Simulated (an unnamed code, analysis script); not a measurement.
# Easy axis and orbital moments of 1 ML V on W(001), 1 substrate layer, part 2 of 2

Aim: the energy of 1 ML V on W(001), 1 substrate layer against the direction of its moments, and how it hangs on mesh and method.

unnamed code; PBE, PAW set soft_1.

So far, largest orbital moment of the d or f shell (μB): step 4 (moments along the normal, mesh 12×12×1) 0.0862; step 5 (direction in plane, along a) 0.0677.

### 6. Moments in plane, across a, mesh 12×12×1

Level of this step: unnamed-code DFT on spinors with self-consistent spin-orbit coupling, moments typed along an axis; PBE, PAW set soft_1; PAW set soft_1 (unnamed code).

input.yaml

```yaml
crystal:
  lattice:
    - [3.16469, 0.0, 0.0]
    - [0.0, 3.16469, 0.0]
    - [0.0, 0.0, 15.529173]
  atoms:
    - { symbol: W, position: [0.0, 0.0, 0.450764], spin: 0.82, spin_axis: [0.0, -1.0, 0.0] }
    - { symbol: V, position: [0.5, 0.5, 0.549236], spin: 1.52, spin_axis: [0.0, 1.0, 0.0] }
kpoints:
  mp_grid: { grid: [12, 12, 1] }
hamiltonian:
  xc: pbe
  pseudopotentials: { kind: paw_fr, paw: { folder: soft_1 } }
scf:
  occupations: { method: cold, width: 0.1 }
  max_iter: 120
  convergence: { dr2_threshold: 1.0e-08 }
  lower_state_search: "off"
basis:
  ecutwfc: 420.0
magnetization:
  noncollinear: true
  spin_orbit: true
output:
  hubbard: { sites: [{ species: V, l: d }, { species: W, l: d }] }
```

The run is started by

```sh
$ dft run input.yaml --threads 1 --pin off --max-ram 2048MiB --backend cpu --events-out ev --progress --plain --runs-dir out
```

Numbers of over 12 decimals in the logs are rounded to 6 here.

Log:

```text
[...]
Crystal: 2 atoms, lattice volume = 155.529 Å³
Basis set: ecut = 420 eV, 3043 PW (Γ)
Bands: 36, of which v1, the nominal top of the filled ones, is band 27 counted from 1 (26 counted from 0)
Symmetry: 2 space group operations + 2 with time reversal
[...]
k-points: 84 of 144
Projection manifold: j_resolved (fully-relativistic pseudo-atomic orbitals)
[...]
--- Occupation matrices: 2 shells (Löwdin-built; ε = 2.00e-2, provisional) ---
  W0 d_5D: site group C4v (4mm)
  W0 d_5D spinor Tr n = 4.9606  λ = 0.315 0.333 0.378 0.401 0.437 0.539 0.598 0.603 0.671 0.685  [2× x2-y2 0.44 E3/2(0.51) | yz 0.81 E3/2(0.72) | xz 0.71 E3/2(0.72) | xy 0.77 E3/2(0.94) | x2-y2 0.43 E3/2(0.53) | 2× xy 0.35 E3/2(0.66) | 2× yz 0.37 E1/2(0.63)]
  V1 d_3D: site group C4v (4mm)
[...]
[key lines of the parts left out:]
SCF converged after 32 iterations
Magnetization: |M| = 0.8233 μB,  M = (-0.0000, +0.8233, -0.0000) μB
Free energy (F): -13318.792439 eV
Fermi energy:    0.774577 eV
```

It took 5.3 min on 1 thread of Arm Neoverse V2, shared host; peak memory 1.1 GiB.

It ends ferrimagnetic, with 1.55 μB on the largest site. The orbital moment of V no. 2 has a size of 0.068 μB.

For the largest orbital moment of the d or f shell, step 4 gave 0.0862 μB; this run, with direction in plane, across a, gives 0.0677 μB (-21 %).

### 7. Moments along the normal, mesh 17×17×1

The anisotropy is a small difference of large sums over k, so the mesh is changed to 17×17×1.

input.yaml, the sections that differ from step 6:

```yaml
crystal:
  lattice:
    - [3.16469, 0.0, 0.0]
    - [0.0, 3.16469, 0.0]
    - [0.0, 0.0, 15.529173]
  atoms:
    - { symbol: W, position: [0.0, 0.0, 0.450764], spin: 0.82, spin_axis: [0.0, 0.0, -1.0] }
    - { symbol: V, position: [0.5, 0.5, 0.549236], spin: 1.52, spin_axis: [0.0, 0.0, 1.0] }
kpoints:
  mp_grid: { grid: [17, 17, 1] }
# hamiltonian, scf, basis, magnetization, output: as in step 6
```

Log:

```text
[...]
Crystal: 2 atoms, lattice volume = 155.529 Å³
Basis set: ecut = 420 eV, 3043 PW (Γ)
Bands: 36, of which v1, the nominal top of the filled ones, is band 27 counted from 1 (26 counted from 0)
Symmetry: 4 space group operations + 4 with time reversal
[...]
k-points: 45 of 289 (time reversal used)
Projection manifold: j_resolved (fully-relativistic pseudo-atomic orbitals)
[...]
k-point 2: bands = [... 23 lower, 0.1718, 0.5028, 0.7494, 0.8344, 0.8987, 1.0819, 1.2521, 1.4002, ... 5 higher]
  k-point 44: bands = [... 23 lower, -0.7744, 1.0412, 1.1699, 1.6161, 1.7673, 1.9668, 2.2131, 2.6936, ... 5 higher]
--- Occupation matrices: 2 shells (Löwdin-built; ε = 2.00e-2, provisional) ---
  W0 d_5D: site group C4v (4mm)
[...]
V1 d_3D: site group C4v (4mm)
[...]
[key lines of the parts left out:]
SCF converged after 26 iterations
Magnetization: |M| = 0.8098 μB,  M = (+0.0000, -0.0000, +0.8098) μB
Free energy (F): -13318.796428 eV
Fermi energy:    0.778435 eV
```

The job ended after 2.3 min (1 thread; peak memory 0.87 GiB).

It ends ferrimagnetic, with 1.55 μB on the largest site. The orbital moment of V no. 2 has a size of 0.082 μB.

For the largest orbital moment of the d or f shell, step 4 gave 0.0862 μB; this run, with k-mesh 17×17×1, gives 0.0818 μB (-5 %).

### 8. Force theorem on 17×17×1

The force theorem adds spin–orbit coupling to the states of one collinear run, with charge and longitudinal magnetisation frozen, and gives all directions at once.

input.yaml, the sections that differ from step 7:

```yaml
crystal:
  lattice:
    - [3.16469, 0.0, 0.0]
    - [0.0, 3.16469, 0.0]
    - [0.0, 0.0, 15.529173]
  atoms:
    - { symbol: W, position: [0.0, 0.0, 0.450764], spin: -0.82 }
    - { symbol: V, position: [0.5, 0.5, 0.549236], spin: 1.52 }
magnetization:
  spin_polarized: true
hamiltonian:
  xc: pbe
  pseudopotentials: { kind: paw, paw: { folder: soft_1 } }
output:
  eigenstates:
    nscf_kmesh: { grid: [17, 17, 1] }
    top_band: c71
    magnetocrystalline_anisotropy:
      directions:
        - [0, 0, 1]
        - [1.0, 0.0, 0.0]
        - [0.0, 1.0, 0.0]
        - [0.707107, 0.0, 0.707107]
checkpoint:
  read: start
# kpoints, scf, basis: as in step 7
```

Log:

```text
Warning: checkpoint.read: spin seed differs: saved <digest>, current <digest>; the loaded state replaces the seed-built initial guess (but the starting_ns of a DFT+U solve that opens without the state's occupation matrices), so the run may converge into the producing seed's basin, or, where the symmetry group that follows from this deck's starting moments and starting_ns does not hold the saved magnetisation, lose th [...]
[...]
Crystal: 2 atoms, lattice volume = 155.529 Å³
Basis set: ecut = 420 eV, 3043 PW (Γ)
Bands: 19, of which v1, the nominal top of the filled ones, is band 14 counted from 1 (13 counted from 0)
Symmetry: 8 space group operations
[...]
k-points: 45 of 289
[...]
SCF iter   1: F=—  HF=-13294.032673 eV  |F-HF|=—  |Δ(HF+E_count)|=         —  Δρ=1.21e-6 (↑7.82e-7 ↓1.21e-6)  dr2=3.96e-9  dr2_m=4.08e-10  M=0.618 μB ∫|m|=3.069 μB  β_m=0.30  ethr=5.26e-7  ⟨swp⟩=4.0  Hψ=13138  notcnv=0
eigensolver tolerance schedule: the retry pair's looser diagonalisation over-reported the residual by 35899.04 of it (diagonalisation noise at an unbounded share of the residual, at the tolerance the schedule requests for it); recorded, not acted on — ethr = c·dr2/N_el stays at c = 1.0e-1
[...]
SCF iter   2: F=—  HF=-13294.032666 eV  |F-HF|=—  |Δ(HF+E_count)|=   6.78e-6  S|Δr|=    0.00e0  Δρ=7.72e-7 (↑7.21e-7 ↓7.72e-7)  dr2=1.06e-9  dr2_m=5.87e-10  M=0.618 μB ∫|m|=3.069 μB  β_m=0.33  ethr=1.47e-11  ⟨swp⟩=7.4  Hψ=7030  notcnv=0
SCF iter   3: F=-13294.032666 eV  HF=-13294.032666 eV  |F-HF|=5.38e-10  |Δ(HF+E_count)|=  1.42e-10  S|Δr|=    0.00e0  Δρ=6.13e-7 (↑6.13e-7 ↓6.03e-7)  dr2=2.05e-10  dr2_m=4.70e-10  M=0.618 μB ∫|m|=3.069 μB  ethr=3.92e-12  ⟨swp⟩=1.0  Hψ=4228  notcnv=0
SCF 1 converged in 3 iterations: F = -13294.032666 eV  dr2 = 2.05e-10
[...]
NSCF: frozen V_eff on 45 k-points
Magnetocrystalline anisotropy: 0 of 45 k-points coupled
Magnetocrystalline anisotropy: 45 of 45 k-points coupled
[...]
SCF converged after 3 iterations
Magnetization: 0.6180 μB (13.8090 up, 13.1910 down)
Absolute magnetization: 3.0686 μB (∫|ρ↑−ρ↓|, with the PAW one-centre terms)
[...]
Per-site moments (μB) at R_I (Å): [(-0.818425, 1.118023), (1.517885, 1.118023)]
Free energy (F): -13294.032666 eV
[...]
Internal energy: -13294.035433 eV  (E = F + TS)
E sigma→0 (E₀):  -13294.033588 eV
Entropy (-TS):   0.002767 eV (1.384 meV/atom)
Fermi energy:    0.789289 eV
[...]
--- Band table (eV; the first three rows and the last of 90) ---
  k-point 0 ↑: bands = [... 10 lower, -1.9315, 0.2288, 0.6065, 0.6065, 1.1055, 1.1548, 1.2585, 2.9086, ... 1 higher]
  k-point 1 ↑: bands = [... 10 lower, -1.8929, 0.2019, 0.5927, 0.6788, 1.0461, 1.1232, 1.2654, 2.8897, ... 1 higher]
  k-point 2 ↑: bands = [... 10 lower, -1.7271, 0.1672, 0.5496, 0.8432, 0.8953, 0.9559, 1.3865, 2.8377, ... 1 higher]
  k-point 44 ↓: bands = [... 10 lower, -0.9080, -0.9055, 1.8158, 1.8574, 2.6879, 2.9700, 3.3881, 3.8078, ... 1 higher]
```

Wall time 3.5 min (1 thread); peak memory 0.84 GiB.

magnetocrystalline_anisotropy.tsv:

```text
# direction_x	direction_y	direction_z	energy_mev	energy_tetrahedra_mev	beyond_first_order_mev	atom_0_mev	atom_1_mev	spread_mev	spread_tetrahedra_mev	orbital_0_along_direction_mub	orbital_1_along_direction_mub
# format = dft-magnetocrystalline-anisotropy/3
# nscf_kmesh_grid = 17 17 1
# nscf_kmesh_shift = 0 0 0
# n_bands = 85
# occupation_method = cold
# smearing_width_ev = 0.1
# xc_rung = gga
# a1_ang = 3.16469 0 0
# a2_ang = 0 3.16469 0
# a3_ang = 0 0 15.5292
# atom = 0 W 0 0 0.450764
# atom = 1 V 0.5 0.5 0.549236
# kernel_functional = own
# kernel_scale = 1.15414
# goldstone_residual = 0.0753774
# bands_end_over_fermi_ev = 31.5077
# easy_direction_run = 0
# easy_direction_tetrahedra = 0
0	0	1	0	0	0.192422	0	0	0	0	0.0540119	-0.0753899
1	0	0	2.97913	3.18586	0.193143	1.1234	-0.145002	5.82097	7.65421	0.070003	-0.0685981
0	1	0	2.97913	3.18586	0.193143	1.1234	-0.145002	5.82097	7.65421	0.070003	-0.0685981
0.707107	0	0.707107	1.18672	1.07604	0.206512	0.308819	-0.0710107	4.01987	4.95464	0.0612266	-0.0714789
```

### 9. Moments along the normal, mesh 23×23×1

The anisotropy is a small difference of large sums over k, so the mesh is changed to 23×23×1.

input.yaml, the sections that differ from step 8:

```yaml
crystal:
  lattice:
    - [3.16469, 0.0, 0.0]
    - [0.0, 3.16469, 0.0]
    - [0.0, 0.0, 15.529173]
  atoms:
    - { symbol: W, position: [0.0, 0.0, 0.450764], spin: 0.82, spin_axis: [0.0, 0.0, -1.0] }
    - { symbol: V, position: [0.5, 0.5, 0.549236], spin: 1.52, spin_axis: [0.0, 0.0, 1.0] }
kpoints:
  mp_grid: { grid: [23, 23, 1] }
hamiltonian:
  xc: pbe
  pseudopotentials: { kind: paw_fr, paw: { folder: soft_1 } }
magnetization:
  noncollinear: true
  spin_orbit: true
output:
  hubbard: { sites: [{ species: V, l: d }, { species: W, l: d }] }
# scf, basis: as in step 8
# checkpoint: removed
```

Log:

```text
[...]
Crystal: 2 atoms, lattice volume = 155.529 Å³
Basis set: ecut = 420 eV, 3043 PW (Γ)
Bands: 36, of which v1, the nominal top of the filled ones, is band 27 counted from 1 (26 counted from 0)
Symmetry: 4 space group operations + 4 with time reversal
[...]
k-points: 78 of 529 (time reversal used)
Projection manifold: j_resolved (fully-relativistic pseudo-atomic orbitals)
[...]
k-point 2: bands = [... 23 lower, 0.2051, 0.5311, 0.7256, 0.8433, 0.9587, 1.0972, 1.2732, 1.3906, ... 5 higher]
  k-point 77: bands = [... 23 lower, -0.7788, 1.0627, 1.1898, 1.6351, 1.7672, 1.9812, 2.2226, 2.6950, ... 5 higher]
--- Occupation matrices: 2 shells (Löwdin-built; ε = 2.00e-2, provisional) ---
  W0 d_5D: site group C4v (4mm)
[...]
V1 d_3D: site group C4v (4mm)
[...]
[key lines of the parts left out:]
SCF converged after 25 iterations
Magnetization: |M| = 0.7849 μB,  M = (-0.0000, -0.0000, +0.7849) μB
Free energy (F): -13318.796451 eV
Fermi energy:    0.777606 eV
```

The job ended after 4.1 min (1 thread; peak memory 1.1 GiB).

It ends ferrimagnetic, with 1.54 μB on the largest site. The orbital moment of V no. 2 has a size of 0.083 μB.

Between step 4 and this run (k-mesh 23×23×1) the value for the largest orbital moment of the d or f shell moves from 0.0862 μB to 0.0826 μB (-4 %).

### 10. Moments tilted by 45 degrees, mesh 23×23×1

input.yaml, the sections that differ from step 9:

```yaml
crystal:
  lattice:
    - [3.16469, 0.0, 0.0]
    - [0.0, 3.16469, 0.0]
    - [0.0, 0.0, 15.529173]
  atoms:
    - { symbol: W, position: [0.0, 0.0, 0.450764], spin: 0.82, spin_axis: [-0.707107, 0.0, -0.707107] }
    - { symbol: V, position: [0.5, 0.5, 0.549236], spin: 1.52, spin_axis: [0.707107, 0.0, 0.707107] }
# kpoints, hamiltonian, scf, basis, magnetization, output: as in step 9
```

Log:

```text
Engine: dft, aarch64-unknown-linux-gnu
Pseudopotentials: kind: paw_fr
Pseudopotential: W, paw, valence charge 14, recommended cutoff 420 eV (normal), soft_1/W.paw
Pseudopotential: V, paw, valence charge 13, recommended cutoff 420 eV (normal), soft_1/V.paw
Functional definition: PBE
  parameter kappa = 0.804
  parameter beta = 0.066725
  exchange = pbe_x(kappa = kappa, mu = beta*pi^2/3)
  correlation = pbe_c(beta = beta)
Crystal: 2 atoms, lattice volume = 155.529 Å³
Basis set: ecut = 420 eV, 3043 PW (Γ)
[...]
SCF iter  28: F=—  HF=-13318.796451 eV  |F-HF|=—  |Δ(HF+E_count)|=   7.42e-8  S|Δr|=    0.00e0  Δρ=5.21e-6  dr2=5.86e-9  dr2_m=2.11e-8  ethr=3.70e-11  |M|=7.85e-1 ∫|m|=2.96e0 μB  |m|>n=2.4e-2 m-floor=2.4e-2 τ_xc=3.0e-2 mc-row=2.4e-2 uncertified=16  β_m=0.82  ⟨swp⟩=11.5  Hψ=55885  notcnv=0
SCF iter  29: F=—  HF=-13318.796451 eV  |F-HF|=—  |Δ(HF+E_count)|=   5.85e-8  S|Δr|=    0.00e0  Δρ=2.04e-6  dr2=7.54e-8  dr2_m=1.88e-9  ethr=2.17e-11  |M|=7.85e-1 ∫|m|=2.96e0 μB  |m|>n=2.4e-2 m-floor=2.4e-2 τ_xc=3.0e-2 mc-row=2.4e-2 uncertified=11  β_m=0.68  ⟨swp⟩=4.4  Hψ=26814  notcnv=0  recentre
```

Run time: 17 min. Hardware: 1 thread; peak memory 1.8 GiB.

The run was cut off at the time left to it in the session, and no result is taken from it.

### 11. Moments along the normal, mesh 30×30×1

The anisotropy is a small difference of large sums over k, so the mesh is changed to 30×30×1.

input.yaml, the sections that differ from step 10:

```yaml
crystal:
  lattice:
    - [3.16469, 0.0, 0.0]
    - [0.0, 3.16469, 0.0]
    - [0.0, 0.0, 15.529173]
  atoms:
    - { symbol: W, position: [0.0, 0.0, 0.450764], spin: 0.82, spin_axis: [0.0, 0.0, -1.0] }
    - { symbol: V, position: [0.5, 0.5, 0.549236], spin: 1.52, spin_axis: [0.0, 0.0, 1.0] }
kpoints:
  mp_grid: { grid: [30, 30, 1] }
# hamiltonian, scf, basis, magnetization, output: as in step 10
```

Log:

```text
[...]
Crystal: 2 atoms, lattice volume = 155.529 Å³
Basis set: ecut = 420 eV, 3043 PW (Γ)
Bands: 36, of which v1, the nominal top of the filled ones, is band 27 counted from 1 (26 counted from 0)
Symmetry: 4 space group operations + 4 with time reversal
[...]
k-points: 136 of 900 (time reversal used)
Projection manifold: j_resolved (fully-relativistic pseudo-atomic orbitals)
[...]
k-point 2: bands = [... 23 lower, 0.2258, 0.5401, 0.6797, 0.8788, 0.9640, 1.1257, 1.2912, 1.3890, ... 5 higher]
  k-point 135: bands = [... 23 lower, -0.7813, 1.0831, 1.2120, 1.6617, 1.7656, 2.0040, 2.2333, 2.6995, ... 5 higher]
--- Occupation matrices: 2 shells (Löwdin-built; ε = 2.00e-2, provisional) ---
  W0 d_5D: site group C4v (4mm)
[...]
V1 d_3D: site group C4v (4mm)
[...]
[key lines of the parts left out:]
SCF converged after 26 iterations
Magnetization: |M| = 0.7786 μB,  M = (+0.0000, -0.0000, +0.7786) μB
Free energy (F): -13318.796689 eV
Fermi energy:    0.777538 eV
```

Wall time 6.7 min (1 thread); peak memory 1.5 GiB.

It ends ferrimagnetic, with 1.54 μB on the largest site. The orbital moment of V no. 2 has a size of 0.083 μB.

The spin–orbit runs not shown (9) differ from those above in the direction alone.

### 12. Side runs that gave no result

| changed | outcome |
| --- | --- |
| none (memory cap of the command) | refused or stopped by the program |

### 13. Levels side by side

Moments typed tilted by 45 degrees turned away from that direction in at least one run, so that direction is left out.

Directions (Cartesian, up to a sign that does not matter): normal = (0, 0, 1); in plane, along a = (1, 0, 0); in plane, across a = (0, 1, 0).

Energies by direction:

| method | basis | mesh | smearing (eV) | E normal (meV/cell) | E in plane, along a (meV/cell) | E in plane, across a (meV/cell) | cost of the runs that converged (core minutes) |
| --- | --- | --- | --- | --- | --- | --- | --- |
| self-consistent | PAW set soft_1 | 12x12x1 | 0.1 | 0 | 2.3 | 2.3 | 18.56 |
| self-consistent | PAW set soft_1 | 17x17x1 | 0.1 | 0 | 2.959 | 2.959 | 28.86 |
| force theorem | PAW set soft_1 | 17x17x1 | 0.1 | 0 | 2.979 | 2.979 | 3.505 |
| self-consistent | PAW set soft_1 | 23x23x1 | 0.1 | 0 | 3.051 | 3.051 | 33.35 |
| self-consistent | PAW set soft_1 | 30x30x1 | 0.1 | 0 | 3.128 | 3.128 | 86.91 |

Atoms are numbered from 1 in the order of the input (the log counts from 0); those that repeat these sizes, with either sign, are left out. Spin and orbital moments of the d and f shells:

| method | basis | mesh | direction | atom | shell spin along it (μB) | orbital moment along it (μB) |
| --- | --- | --- | --- | --- | --- | --- |
| self-consistent | PAW set soft_1 | 12x12x1 | normal | W no. 1 | -1.127 | 0.0395 |
| self-consistent | PAW set soft_1 | 12x12x1 | normal | V no. 2 | 1.819 | -0.0862 |
| self-consistent | PAW set soft_1 | 12x12x1 | in plane, along a | W no. 1 | -1.037 | 0.0671 |
| self-consistent | PAW set soft_1 | 12x12x1 | in plane, along a | V no. 2 | 1.842 | -0.0677 |
| self-consistent | PAW set soft_1 | 12x12x1 | in plane, across a | W no. 1 | -1.037 | 0.0671 |
| self-consistent | PAW set soft_1 | 12x12x1 | in plane, across a | V no. 2 | 1.842 | -0.0677 |
| self-consistent | PAW set soft_1 | 17x17x1 | normal | W no. 1 | -1.057 | 0.033 |
| self-consistent | PAW set soft_1 | 17x17x1 | normal | V no. 2 | 1.845 | -0.0818 |
| self-consistent | PAW set soft_1 | 17x17x1 | in plane, along a | W no. 1 | -1.027 | 0.0567 |
| self-consistent | PAW set soft_1 | 17x17x1 | in plane, along a | V no. 2 | 1.851 | -0.0724 |
| self-consistent | PAW set soft_1 | 17x17x1 | in plane, across a | W no. 1 | -1.027 | 0.0567 |
| self-consistent | PAW set soft_1 | 17x17x1 | in plane, across a | V no. 2 | 1.851 | -0.0724 |
| self-consistent | PAW set soft_1 | 23x23x1 | normal | W no. 1 | -1.073 | 0.0354 |
| self-consistent | PAW set soft_1 | 23x23x1 | normal | V no. 2 | 1.839 | -0.0826 |
| self-consistent | PAW set soft_1 | 23x23x1 | in plane, along a | W no. 1 | -1.033 | 0.0586 |
| self-consistent | PAW set soft_1 | 23x23x1 | in plane, along a | V no. 2 | 1.85 | -0.0726 |
| self-consistent | PAW set soft_1 | 23x23x1 | in plane, across a | W no. 1 | -1.033 | 0.0586 |
| self-consistent | PAW set soft_1 | 23x23x1 | in plane, across a | V no. 2 | 1.85 | -0.0726 |
| self-consistent | PAW set soft_1 | 30x30x1 | normal | W no. 1 | -1.079 | 0.0361 |
| self-consistent | PAW set soft_1 | 30x30x1 | normal | V no. 2 | 1.84 | -0.0829 |
| self-consistent | PAW set soft_1 | 30x30x1 | in plane, along a | W no. 1 | -1.036 | 0.0587 |
| self-consistent | PAW set soft_1 | 30x30x1 | in plane, along a | V no. 2 | 1.85 | -0.0729 |
| self-consistent | PAW set soft_1 | 30x30x1 | in plane, across a | W no. 1 | -1.036 | 0.0587 |
| self-consistent | PAW set soft_1 | 30x30x1 | in plane, across a | V no. 2 | 1.85 | -0.0729 |

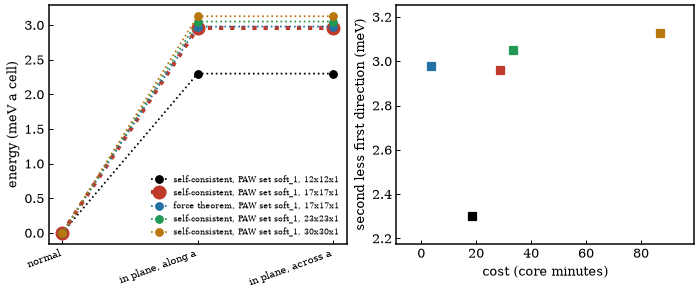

Energy by direction for each level, and one difference against cost in the same colours.

### 14. What came out

```yaml
easy_direction_among_those_tried_spin_orbit_part: normal
hardest_less_easiest_direction_mesh_30x30x1: 3.13 meV a cell of 2 atoms
orbital_moment_of_v_no_2_along_its_axis_moments_normal: -0.0829 μB
```

The easy direction among those tried is normal, by 3.13 meV a cell against the hardest one tried, on the mesh 30x30x1. All levels agree on the spin–orbit part's easy direction. E(in plane, along a) − E(normal) runs from 2.3 to 3.13 meV over the levels, while their cost spans 3.5 to 87 core minutes. The size of the anisotropy is not settled between the levels. These are free energies at a smearing of 0.1 eV; extrapolated to zero smearing, E(in plane, along a) − E(normal) on the finest mesh is 4.23 meV in place of 3.13. The two directions in the plane give one energy. On V no. 2 the orbital moment's part along the typed axis, for moments normal, is opposed to the spin, 4.5 % of it; semilocal functionals tend to give orbital moments of 3d atoms too small. Magnetic dipole terms are not in these energies. Point dipoles of the size of the site spins add -0.020 meV for «in plane, along a» and -0.020 meV for «in plane, across a» against «normal», which leaves the lowest direction as it is. All of this holds for the ferrimagnetic order, the only one run; whether the real compound orders so is not tested. The cell was taken as built, with atoms unrelaxed. In doubt: the program's search for lower states was switched off, so a lower magnetic state than those reached may exist.

[Logs and program files are shortened in this print: banners, set-up blocks, solver, clock and traceback lines can be left out without a mark of their own.]

[Logs are printed without paths, hosts, clocks, repeated set-up lines and the standing remarks that a program may print on its own settings, such as how far it seeks lower states.]

[Hosts, paths, dates, database ids (printed as entryN), source tags and the programs' standing remarks are cut or masked in the printed files.]
